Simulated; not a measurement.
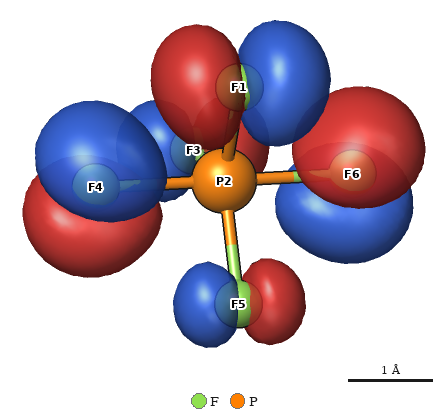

*F5P. The HOMO at ±0.1 Å⁻³ᐟ² (red and blue are the two phases), seen at a tilt.*

Geometry: PBE0-D4/def2-TZVP.

Method: RKS PBE0-D4/def2-TZVPP.

The calculation's input:

```
crystal:
  periodic: [false, false, false]
  atoms:
    - {symbol: F, position_ang: [-0.029724, -1.188604, 0.981755]}
    - {symbol: P, position_ang: [0.000004, 0.000004, -0.000001]}
    - {symbol: F, position_ang: [-1.313889, 0.531263, -0.607423]}
    - {symbol: F, position_ang: [0.153697, -1.003060, -1.209737]}
    - {symbol: F, position_ang: [1.343607, 0.657354, -0.374339]}
    - {symbol: F, position_ang: [-0.153695, 1.003053, 1.209746]}
basis:
  gaussian: {orbitals: def2-TZVPP}
hamiltonian: {xc: pbe0, dispersion: d4}
output: {orbitals: {seedname: orbitals}}
```

Command:

```sh
dft run in.yaml --threads 4 --pin off --events-out ev --progress --plain --max-ram 10444MiB
```

**Describe this orbital and give its energy.**

Its weight (Hirshfeld) is mainly on F4 (about 30 %), F6 (about 30 %), F1 (about 25 %), F3 (about 5 %) and F5 (about 5 %); largely a combination of lone pairs on F4, F6, F1, F3 and F5. It is one of a degenerate set, so its orientation is arbitrary. Its energy is −12.10 eV.

A run of the PBE0-D4/def2-TZVPP single point behind this (6 atoms in its input) took 1.6 s of wall time on 4 threads of Arm Neoverse V2. The host was shared, so the time is rough. The program was a development build.
